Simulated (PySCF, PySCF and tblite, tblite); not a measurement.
# C6H7NO: conformers and averaged spectra, part 2 of 2

PySCF and tblite. Atoms count from 0. The steps go on from the part before.

## 7. Excited states, conformer 1: wB97X-D/def2-SVPD in chloroform

The job: settings as JSON, then the geometry in Å.

```
{"job": {"xc": "wB97X-D", "basis": "def2-SVPD", "nstates": 6, "ntriplets": 0, "solvent": "chloroform", "kind": "uv"}, "charge": 0, "multiplicity": 1}
O     -2.709750    -0.899424     0.427762
C     -2.058584     0.254101    -0.021964
C     -0.560433     0.110250    -0.021819
C      0.281069     1.140496    -0.433353
C      1.646749     0.926770    -0.403614
C      2.127546    -0.300304     0.034051
C      1.208954    -1.259731     0.422199
N     -0.098193    -1.060509     0.394850
H     -2.009589    -1.538527     0.641194
H     -2.339311     1.102778     0.620354
H     -2.398000     0.487373    -1.042725
H     -0.133129     2.079931    -0.766051
H      2.329710     1.703215    -0.716653
H      3.186030    -0.503684     0.071957
H      1.522518    -2.234746     0.771900
```

The program printed:

```text
coarse grid: 13008 points
cycle   1  E = -362.3148041934  dE =  1.664e+00  |g| = 6.281e-01  |ddm| = 9.099e+00
cycle   2  E = -362.3123443745  dE =  2.460e-03  |g| = 6.972e-01  |ddm| = 1.840e+00
cycle   3  E = -362.3985368074  dE = -8.619e-02  |g| = 4.542e-02  |ddm| = 7.867e-01
cycle   4  E = -362.3990427288  dE = -5.059e-04  |g| = 2.017e-02  |ddm| = 2.471e-01
cycle   5  E = -362.3991433247  dE = -1.006e-04  |g| = 7.392e-03  |ddm| = 8.714e-02
cycle   6  E = -362.3991566911  dE = -1.337e-05  |g| = 1.473e-03  |ddm| = 2.969e-02
cycle   7  E = -362.3991574668  dE = -7.756e-07  |g| = 8.932e-04  |ddm| = 1.112e-02
final grid: 127056 points
cycle   8  E = -362.4573726737  dE = -9.335e-05  |g| = 3.774e-03  |ddm| = 2.708e-01
cycle   9  E = -362.4573751878  dE = -2.514e-06  |g| = 3.055e-03  |ddm| = 3.768e-02
cycle  10  E = -362.4573770816  dE = -1.894e-06  |g| = 7.169e-04  |ddm| = 7.679e-03
cycle  11  E = -362.4573772108  dE = -1.292e-07  |g| = 3.092e-04  |ddm| = 4.436e-03
cycle  12  E = -362.4573772387  dE = -2.791e-08  |g| = 5.243e-05  |ddm| = 1.287e-03
cycle  13  E = -362.4573772402  dE = -1.492e-09  |g| = 3.154e-05  |ddm| = 2.957e-04
cycle  14  E = -362.4573772406  dE = -3.805e-10  |g| = 7.065e-06  |ddm| = 1.410e-04
converged SCF energy = -362.4573772406

Static polarisability (au): isotropic 98.619, principal 62.967 108.874 124.017

Singlet excitations
state   eV       nm        f      main configurations
  1   5.4998    225.4   0.10612   H->L 0.77, H-3->L+1 0.14
  2   5.5252    224.4   0.00447   H-1->L 0.98
  3   5.8392    212.3   0.00004   H-1->L+1 0.99
  4   6.1982    200.0   0.12234   H->L+1 0.86, H-3->L 0.10
  5   6.9475    178.5   0.20718   H-2->L 0.49, H-3->L+1 0.17, H->L 0.11
  6   7.1854    172.6   0.14651   H-3->L 0.46, H-2->L+1 0.22, H-3->L+1 0.10
```

Run time: 36 s. Hardware: 1 thread of Arm Neoverse V2, shared host; peak memory 0.95 GiB.

Key values: HOMO -9.15 eV, LUMO 0.84 eV; dipole 4.83 D; S1 5.50 eV.

## 8. Excited states, conformer 2: wB97X-D/def2-SVPD in chloroform

The job: settings as JSON, then the geometry in Å.

```
{"job": {"xc": "wB97X-D", "basis": "def2-SVPD", "nstates": 6, "ntriplets": 0, "solvent": "chloroform", "kind": "uv"}, "charge": 0, "multiplicity": 1}
O     -2.352423     1.071668     0.817527
C     -1.971595     0.020939    -0.040211
C     -0.472369    -0.100829    -0.101683
C      0.361817     0.738243     0.626471
C      1.731002     0.562108     0.520096
C      2.215490    -0.439158    -0.306317
C      1.296486    -1.220768    -0.989648
N     -0.010844    -1.061439    -0.893501
H     -3.313205     1.117371     0.840750
H     -2.344536     0.188463    -1.061553
H     -2.378313    -0.940529     0.306855
H     -0.068124     1.501897     1.253026
H      2.409024     1.195961     1.073796
H      3.275041    -0.609039    -0.418556
H      1.618136    -2.016898    -1.648963
```

The program printed:

```text
coarse grid: 13008 points
cycle   1  E = -362.3125762586  dE =  1.634e+00  |g| = 6.155e-01  |ddm| = 8.964e+00
cycle   2  E = -362.3161517786  dE = -3.576e-03  |g| = 6.636e-01  |ddm| = 3.392e+00
cycle   3  E = -362.3941870646  dE = -7.804e-02  |g| = 4.712e-02  |ddm| = 1.355e+00
cycle   4  E = -362.3947364283  dE = -5.494e-04  |g| = 1.835e-02  |ddm| = 2.673e-01
cycle   5  E = -362.3948236101  dE = -8.718e-05  |g| = 7.515e-03  |ddm| = 1.452e-01
cycle   6  E = -362.3948374311  dE = -1.382e-05  |g| = 1.308e-03  |ddm| = 4.425e-02
cycle   7  E = -362.3948383022  dE = -8.712e-07  |g| = 9.476e-04  |ddm| = 3.355e-02
final grid: 127056 points
cycle   8  E = -362.4543148404  dE = -1.192e-04  |g| = 4.011e-03  |ddm| = 3.148e-01
cycle   9  E = -362.4543179568  dE = -3.116e-06  |g| = 3.241e-03  |ddm| = 3.384e-02
cycle  10  E = -362.4543200301  dE = -2.073e-06  |g| = 7.400e-04  |ddm| = 1.994e-02
cycle  11  E = -362.4543201875  dE = -1.574e-07  |g| = 3.106e-04  |ddm| = 4.202e-03
cycle  12  E = -362.4543202182  dE = -3.070e-08  |g| = 6.462e-05  |ddm| = 3.534e-03
cycle  13  E = -362.4543202204  dE = -2.286e-09  |g| = 3.999e-05  |ddm| = 7.483e-04
cycle  14  E = -362.4543202210  dE = -5.579e-10  |g| = 9.217e-06  |ddm| = 4.110e-04
converged SCF energy = -362.4543202210

Static polarisability (au): isotropic 98.805, principal 63.567 108.197 124.650

Singlet excitations
state   eV       nm        f      main configurations
  1   5.2359    236.8   0.00572   H-1->L 0.98
  2   5.4986    225.5   0.09961   H->L 0.81, H-2->L+1 0.10
  3   5.7162    216.9   0.00003   H-1->L+1 0.99
  4   6.3405    195.5   0.08512   H->L+1 0.70, H-2->L 0.23
  5   7.1384    173.7   0.26582   H-2->L+1 0.37, H-2->L 0.32, H->L+1 0.11
  6   7.1993    172.2   0.69944   H-2->L 0.34, H-2->L+1 0.27, H->L+1 0.16
```

Run time: 37 s. Hardware: 1 thread of Arm Neoverse V2, shared host; peak memory 0.97 GiB.

This run: HOMO -9.13 eV, LUMO 0.95 eV; dipole 0.87 D; S1 5.24 eV.

## 9. The ensemble: properties at PBE0/pcSseg-1 in chloroform

The job: settings as JSON, then the geometry in Å.

```
{"job": {"study": "conf", "smiles": "OCc1ccccn1", "search": {"seed": 2781, "n_embed": 90, "ff_keep": 18, "window": 4.0, "nmax": 4, "temps": [180, 220, 250, 298.15, 500], "t_ref": 298.15, "order": 0.0005, "w0": 0}, "level": {"nmr": {"xc": "PBE0", "basis": "pcSseg-1", "solvent": "chloroform"}, "j": {"xc": "B3LYP", "basis": {"default": "6-31G*", "H": "pcJ-1"}, "nuclei": ["H", "F", "P", "Si", "B"]}, "uv": {"xc": "wB97X-D", "basis": "def2-SVPD", "nstates": 6, "ntriplets": 0, "solvent": "chloroform"}}, "kind": "conf"}, "charge": 0, "multiplicity": 1}
O     -2.709750    -0.899424     0.427762
C     -2.058584     0.254101    -0.021964
C     -0.560433     0.110250    -0.021819
C      0.281069     1.140496    -0.433353
C      1.646749     0.926770    -0.403614
C      2.127546    -0.300304     0.034051
C      1.208954    -1.259731     0.422199
N     -0.098193    -1.060509     0.394850
H     -2.009589    -1.538527     0.641194
H     -2.339311     1.102778     0.620354
H     -2.398000     0.487373    -1.042725
H     -0.133129     2.079931    -0.766051
H      2.329710     1.703215    -0.716653
H      3.186030    -0.503684     0.071957
H      1.522518    -2.234746     0.771900
```

The program printed:

```text
conformer  sym    E(xTB)   E(DFT)   G(298.15 K)  weight  dipole/D
    1     Cs      0.000    0.000    0.000   0.9799    4.655
    2     Cs      3.004    2.392    2.304   0.0201    0.805

mean shielding (ppm) by class
class atoms           180 K      220 K      250 K   298.15 K      500 K
  0 O  0            339.277    339.222    339.145     338.95    337.456
  1 C  1            120.466    120.453    120.435     120.39    120.039
  2 C  2             21.844     21.836     21.824     21.794     21.563
  3 C  3             60.257     60.264     60.275     60.303     60.513
  4 C  4             42.669      42.67     42.672     42.675     42.704
  5 C  5             59.092     59.095       59.1     59.111     59.199
  6 C  6             32.893     32.891     32.887     32.877     32.806
  7 N  7            -51.203    -51.263    -51.345    -51.555    -53.163
  8 H  8              27.18     27.189     27.202     27.233     27.475
  9 H  9,10          26.406     26.406     26.405     26.404     26.395
 10 H  11             24.11     24.109     24.108     24.104     24.075
 11 H  12            23.459     23.459     23.459     23.459     23.457
 12 H  13            24.074     24.074     24.075     24.076     24.086
 13 H  14            22.773     22.773     22.774     22.774     22.775
```

Run time: 2.5 min. Hardware: 1 thread of Arm Neoverse V2, shared host. This counts the runs that the step sums up.

The search (ETKDG and KDG, MMFF94s, GFN2-xTB) embedded 90 structures, kept 2 distinct ones after the force field and 2 after xTB; 2 were carried on (window 4.0 kcal/mol at the search's own energies). Energies: PBE0/pcSseg-1 in chloroform with D3(BJ).

The conformers at 298 K:

```tsv
no.	group	mirror pair	ΔE xTB	ΔE DFT	ΔG	weight (%)	μ (D)	H8–O0–C1–C2 (°)	O0–C1–C2–N7 (°)	A, B, C (GHz)
1	Cs	no	0.00	0.00	0.00	98.0	4.66	0	0	5.11, 1.60, 1.23
2	Cs	no	3.00	2.39	2.30	2.0	0.81	-180	-180	5.13, 1.56, 1.20
```

Energies in kcal/mol. ΔG holds xTB vibrations and rotation, symmetry numbers and mirror pairs.

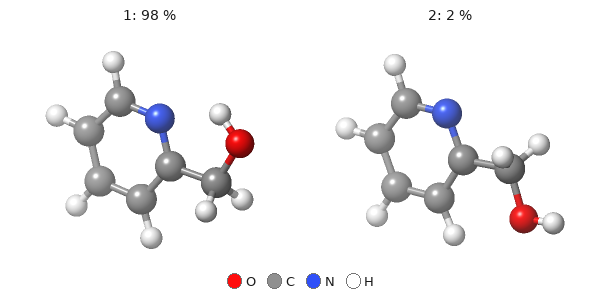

Conformers, most populated first.

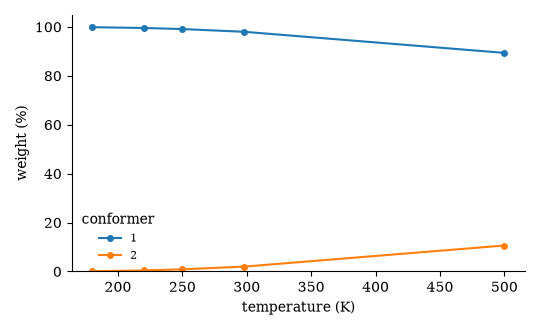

Weights against temperature.

Other ways of weighting, at the same temperature:

```tsv
scheme	1	2	mean μ (D)
DFT free energy	98	2	4.58
DFT energy, symmetry counted	98	2	4.59
DFT energy alone	98	2	4.59
xTB energy, symmetry counted	99	1	4.63
xTB free energy	99	1	4.63
lowest conformer only	100	0	4.66
equal weights	50	50	2.73
conformers found from three starts alone	100	0	4.66
```

Shifts against references run at the same level (1H TMS 31.70, 17O H2O 342.2, 15N NH3 269.8, 13C TMS 187.6 ppm of shielding), by class of atoms, at 298 K:

```tsv
atoms	environment	no. 1	no. 2	average
C2	substituted aromatic carbon next to a ring nitrogen	165.7	168.4	165.8
C6	aromatic CH next to a ring nitrogen	154.7	155.5	154.7
C4	aromatic CH	144.9	144.6	144.9
C5	aromatic CH	128.5	127.5	128.5
C3	aromatic CH	127.3	124.9	127.3
C1	sp3 CH2 bonded to O, on an aromatic ring	67.1	71.2	67.2
H14	hydrogen on an aromatic CH next to a ring nitrogen	8.93	8.91	8.92
H12	hydrogen on an aromatic CH	8.24	8.26	8.24
H13	hydrogen on an aromatic CH	7.62	7.51	7.62
H11	hydrogen on an aromatic CH	7.59	7.92	7.59
H9, H10	hydrogen on an sp3 CH2 bonded to O, on an aromatic ring	5.29	5.39	5.29
H8	hydrogen on an alcohol oxygen	4.52	1.72	4.46
O0	alcohol oxygen	2.9	20.3	3.3
N7	pyridine-type ring nitrogen	321.0	339.7	321.4
```

Couplings (Hz, B3LYP/6-31G*+pcJ-1; one pair named for each class), from conformers that hold 100 % of the weight:

```tsv
pair	bonds	no. 1	no. 2	average
H9–H10	2	-18.6	-16.0	-18.6
H11–H12	3	8.7	8.9	8.7
H12–H13	3	8.2	8.2	8.2
H13–H14	3	5.6	5.3	5.6
H8–H9	3	3.4	1.4	3.3
H12–H14	4	0.9	1.1	0.9
H9–H11	4	-0.7	-1.6	-0.8
```

Effective distances for nuclear Overhauser effects, ⟨r⁻⁶⟩^(−1/6) over all pairs of two classes (Å): H11···H12 2.49; H12···H13 2.50; H13···H14 2.50; H8···H9 2.65; H9···H11 2.79; H8···H14 3.61; H8···H11 4.26.

Lowest and brightest singlet by conformer (wB97X-D/def2-SVPD in chloroform): no. 1 5.50 and 6.95 eV; no. 2 5.24 and 7.20 eV.

## 10. Shieldings, conformer 1: LC-wPBE/pcSseg-1 in cyclohexane

The job: settings as JSON, then the geometry in Å.

```
{"job": {"xc": "LC-wPBE", "basis": "pcSseg-1", "solvent": "cyclohexane", "kind": "nmr", "pop": false}, "charge": 0, "multiplicity": 1}
O     -2.675500    -0.918077     0.434145
C     -2.074644     0.262063    -0.024225
C     -0.569657     0.123746    -0.026716
C      0.281693     1.144581    -0.435285
C      1.649165     0.925521    -0.403012
C      2.116319    -0.306254     0.036499
C      1.196572    -1.267169     0.425418
N     -0.115467    -1.054776     0.393687
H     -1.944400    -1.537913     0.637740
H     -2.362007     1.109469     0.619878
H     -2.421434     0.493080    -1.044961
H     -0.123375     2.091921    -0.771753
H      2.339994     1.700994    -0.714882
H      3.178175    -0.516058     0.076118
H      1.520153    -2.243138     0.775436
```

The program printed:

```text
coarse grid: 13008 points
cycle   1  E = -362.3695328773  dE =  1.881e+00  |g| = 6.931e-01  |ddm| = 3.618e+00
cycle   2  E = -362.3914941690  dE = -2.196e-02  |g| = 6.861e-01  |ddm| = 9.248e-01
cycle   3  E = -362.4682473168  dE = -7.675e-02  |g| = 4.890e-02  |ddm| = 4.614e-01
cycle   4  E = -362.4689210498  dE = -6.737e-04  |g| = 1.710e-02  |ddm| = 9.404e-02
cycle   5  E = -362.4689977031  dE = -7.665e-05  |g| = 7.795e-03  |ddm| = 2.808e-02
cycle   6  E = -362.4690134186  dE = -1.572e-05  |g| = 1.263e-03  |ddm| = 8.272e-03
cycle   7  E = -362.4690144616  dE = -1.043e-06  |g| = 6.717e-04  |ddm| = 3.366e-03
final grid: 127056 points
cycle   8  E = -362.5362552517  dE = -5.340e-05  |g| = 4.694e-03  |ddm| = 4.227e-02
cycle   9  E = -362.5362574696  dE = -2.218e-06  |g| = 3.912e-03  |ddm| = 6.753e-03
cycle  10  E = -362.5362601673  dE = -2.698e-06  |g| = 5.873e-04  |ddm| = 2.523e-03
cycle  11  E = -362.5362602361  dE = -6.877e-08  |g| = 2.317e-04  |ddm| = 5.884e-04
cycle  12  E = -362.5362602498  dE = -1.375e-08  |g| = 5.258e-05  |ddm| = 2.869e-04
cycle  13  E = -362.5362602507  dE = -8.257e-10  |g| = 2.197e-05  |ddm| = 7.834e-05
converged SCF energy = -362.5362602507

GIAO shielding tensors (ppm)
atom      isotropic    diamagn.    paramagn.     s11        s22        s33       span
  0 O      341.339     389.050     -47.711    310.868    313.225    399.923     89.055
  1 C      125.880     242.145    -116.265    101.468    113.560    162.611     61.143
  2 C       19.088     257.821    -238.732    -86.930     -8.721    152.915    239.845
  3 C       59.845     255.407    -195.562    -52.239     51.289    180.486    232.724
  4 C       39.313     252.729    -213.416    -83.572     14.224    187.287    270.859
  5 C       58.187     257.470    -199.283    -58.179     50.089    182.650    240.829
  6 C       29.672     248.613    -218.941    -86.088     21.208    153.896    239.984
  7 N      -57.906     333.473    -391.379   -321.161   -161.482    308.923    630.084
  8 H       26.245      32.832      -6.587     12.781     24.590     41.363     28.583
  9 H       26.628      28.048      -1.420     21.231     26.798     31.855     10.624
 10 H       26.629      28.047      -1.419     21.232     26.799     31.856     10.624
 11 H       24.093      32.335      -8.242     20.535     23.279     28.466      7.931
 12 H       23.318      30.216      -6.898     20.239     23.257     26.456      6.217
 13 H       24.047      30.149      -6.102     21.187     24.010     26.945      5.759
 14 H       22.639      29.702      -7.063     18.418     23.080     26.420      8.002
```

It took 20 s on 1 thread of Arm Neoverse V2, shared host; peak memory 0.9 GiB.

This run: HOMO -9.91 eV, LUMO 1.15 eV; dipole 4.61 D.

## 11. Shieldings, conformer 2: LC-wPBE/pcSseg-1 in cyclohexane

The job: settings as JSON, then the geometry in Å.

```
{"job": {"xc": "LC-wPBE", "basis": "pcSseg-1", "solvent": "cyclohexane", "kind": "nmr", "pop": false}, "charge": 0, "multiplicity": 1}
O     -2.356905     1.066774     0.813984
C     -1.978515     0.013527    -0.046234
C     -0.475247    -0.095551    -0.096954
C      0.363151     0.740760     0.628837
C      1.733676     0.564426     0.521603
C      2.212542    -0.440076    -0.307381
C      1.299768    -1.226636    -0.994615
N     -0.014552    -1.059528    -0.892396
H     -3.318501     1.132071     0.851987
H     -2.354156     0.183097    -1.069498
H     -2.389182    -0.949253     0.302248
H     -0.054486     1.512278     1.263359
H      2.416668     1.199418     1.075413
H      3.276605    -0.610473    -0.418939
H      1.634720    -2.022844    -1.653326
```

The program printed:

```text
coarse grid: 13008 points
cycle   1  E = -362.3691739816  dE =  1.837e+00  |g| = 6.741e-01  |ddm| = 3.635e+00
cycle   2  E = -362.3961871202  dE = -2.701e-02  |g| = 6.463e-01  |ddm| = 1.008e+00
cycle   3  E = -362.4639209814  dE = -6.773e-02  |g| = 5.086e-02  |ddm| = 4.723e-01
cycle   4  E = -362.4646310263  dE = -7.100e-04  |g| = 1.463e-02  |ddm| = 9.777e-02
cycle   5  E = -362.4646976868  dE = -6.666e-05  |g| = 6.835e-03  |ddm| = 3.040e-02
cycle   6  E = -362.4647099816  dE = -1.229e-05  |g| = 1.299e-03  |ddm| = 7.862e-03
cycle   7  E = -362.4647111783  dE = -1.197e-06  |g| = 6.360e-04  |ddm| = 4.303e-03
final grid: 127056 points
cycle   8  E = -362.5324201946  dE = -5.356e-05  |g| = 4.944e-03  |ddm| = 4.437e-02
cycle   9  E = -362.5324223356  dE = -2.141e-06  |g| = 4.218e-03  |ddm| = 7.895e-03
cycle  10  E = -362.5324255996  dE = -3.264e-06  |g| = 6.260e-04  |ddm| = 3.047e-03
cycle  11  E = -362.5324256787  dE = -7.907e-08  |g| = 2.152e-04  |ddm| = 6.227e-04
cycle  12  E = -362.5324256906  dE = -1.189e-08  |g| = 3.975e-05  |ddm| = 2.462e-04
cycle  13  E = -362.5324256911  dE = -4.682e-10  |g| = 2.004e-05  |ddm| = 5.813e-05
converged SCF energy = -362.5324256911

GIAO shielding tensors (ppm)
atom      isotropic    diamagn.    paramagn.     s11        s22        s33       span
  0 O      328.085     386.474     -58.389    285.733    298.237    400.284    114.551
  1 C      120.840     240.386    -119.546    100.692    102.517    159.313     58.621
  2 C       17.781     255.123    -237.342    -91.205      0.478    144.070    235.275
  3 C       61.308     253.711    -192.403    -54.823     45.938    192.809    247.633
  4 C       40.218     252.417    -212.199    -83.850     17.407    187.098    270.948
  5 C       58.916     257.426    -198.510    -58.007     51.622    183.132    241.139
  6 C       28.994     249.521    -220.527    -88.877     23.268    152.591    241.468
  7 N      -79.519     331.914    -411.433   -377.785   -162.390    301.618    679.403
  8 H       30.278      28.080       2.197     19.881     26.582     44.371     24.490
  9 H       26.386      28.244      -1.858     21.060     26.722     31.374     10.314
 10 H       26.392      28.259      -1.867     21.095     26.734     31.347     10.252
 11 H       23.609      32.024      -8.415     19.272     21.821     29.732     10.460
 12 H       23.330      30.272      -6.941     20.193     23.092     26.705      6.511
 13 H       24.167      29.994      -5.827     21.379     23.972     27.150      5.771
 14 H       22.658      29.358      -6.700     18.680     22.934     26.360      7.680
```

Wall time 20 s (1 thread of Arm Neoverse V2, shared host); peak memory 0.99 GiB.

This run: HOMO -9.86 eV, LUMO 1.41 eV; dipole 0.72 D.

## 12. The ensemble: properties at LC-wPBE/pcSseg-1 in cyclohexane

The job: settings as JSON, then the geometry in Å.

```
{"job": {"study": "conf", "smiles": "OCc1ccccn1", "search": {"seed": 2781, "n_embed": 90, "ff_keep": 18, "window": 4.0, "nmax": 4, "temps": [180, 220, 250, 298.15, 500], "t_ref": 298.15, "order": 0.0005, "w0": 0}, "level": {"nmr": {"xc": "LC-wPBE", "basis": "pcSseg-1", "solvent": "cyclohexane"}, "alter": {"geometry": "GFN1-xTB"}, "change": "LC-wPBE/pcSseg-1; solvent cyclohexane; GFN1-xTB geometries", "top": 4}, "kind": "conf"}, "charge": 0, "multiplicity": 1}
O     -2.675500    -0.918077     0.434145
C     -2.074644     0.262063    -0.024225
C     -0.569657     0.123746    -0.026716
C      0.281693     1.144581    -0.435285
C      1.649165     0.925521    -0.403012
C      2.116319    -0.306254     0.036499
C      1.196572    -1.267169     0.425418
N     -0.115467    -1.054776     0.393687
H     -1.944400    -1.537913     0.637740
H     -2.362007     1.109469     0.619878
H     -2.421434     0.493080    -1.044961
H     -0.123375     2.091921    -0.771753
H      2.339994     1.700994    -0.714882
H      3.178175    -0.516058     0.076118
H      1.520153    -2.243138     0.775436
```

The program printed:

```text
conformer  sym    E(xTB)   E(DFT)   G(298.15 K)  weight  dipole/D
    1     Cs      0.000    0.000    0.000   0.9854    4.605
    2     Cs      3.004    2.582    2.494   0.0146    0.723

mean shielding (ppm) by class
class atoms           180 K      220 K      250 K   298.15 K      500 K
  0 O  0            341.329    341.301    341.259    341.145    340.154
  1 C  1            125.876    125.865    125.849    125.806    125.429
  2 C  2             19.087     19.084      19.08     19.069     18.971
  3 C  3             59.846     59.849     59.854     59.867     59.976
  4 C  4             39.313     39.315     39.318     39.326     39.394
  5 C  5             58.187     58.189     58.191     58.198     58.252
  6 C  6             29.672      29.67     29.668     29.662     29.611
  7 N  7            -57.922    -57.968    -58.037    -58.223    -59.838
  8 H  8             26.247     26.256     26.269     26.304     26.605
  9 H  9,10          26.628     26.628     26.627     26.625     26.607
 10 H  11            24.093     24.092      24.09     24.086      24.05
 11 H  12            23.318     23.318     23.318     23.318     23.319
 12 H  13            24.047     24.048     24.048     24.049     24.058
 13 H  14            22.639     22.639     22.639     22.639     22.641
```

Run time: 41 s. Hardware: 1 thread of Arm Neoverse V2, shared host. This counts the runs that the step sums up.

Against the first level, at 298 K (shieldings, ppm; largest changes first):

```tsv
atoms	PBE0/pcSseg-1 in chloroform	LC-wPBE/pcSseg-1 in cyclohexane	change
N7	-51.6	-58.2	-6.7
C1	120.4	125.8	+5.4
C4	42.7	39.3	-3.3
C6	32.9	29.7	-3.2
C2	21.8	19.1	-2.7
O0	338.9	341.1	+2.2
H8	27.23	26.30	-0.93
C5	59.1	58.2	-0.9
C3	60.3	59.9	-0.4
H9, H10	26.40	26.62	+0.22
```

Weights: from PBE0/pcSseg-1 in chloroform energies 1: 98 %, 2: 2 %; from LC-wPBE/pcSseg-1 in cyclohexane energies 1: 99 %, 2: 1 % (with a dispersion term where the level has one and the same thermal terms, so they don't follow from the SCF energies alone). Times: 2.5 min and 41 s.

## 13. Outcome

The summary covers parts 1 to 2.

```
                                         quantity                                                value
                                       conformers  2; the first in weight is no. 1 (Cs), 98 % at 298 K
                          root-mean-square dipole                                               4.61 D
averaged 13C shifts (PBE0/pcSseg-1 in chloroform)          165.8, 154.7, 144.9, 128.5, 127.3, 67.2 ppm
 averaged 1H shifts (PBE0/pcSseg-1 in chloroform)               8.92, 8.24, 7.62, 7.59, 5.29, 4.46 ppm
```

In words: At 298 K conformer 1 holds 98 % of the ensemble (100 % at 180 K, 89 % at 500 K). Protons on O, N, S or Se exchange and bind to solvent, so their values hold for the lone molecule only. Between PBE0/pcSseg-1 in chloroform and LC-wPBE/pcSseg-1 in cyclohexane, N7 changes most, by 6.7 ppm of raw shielding (the geometries differ too); the energies behind both averages, dispersion terms included where typed, rank the same conformer first.
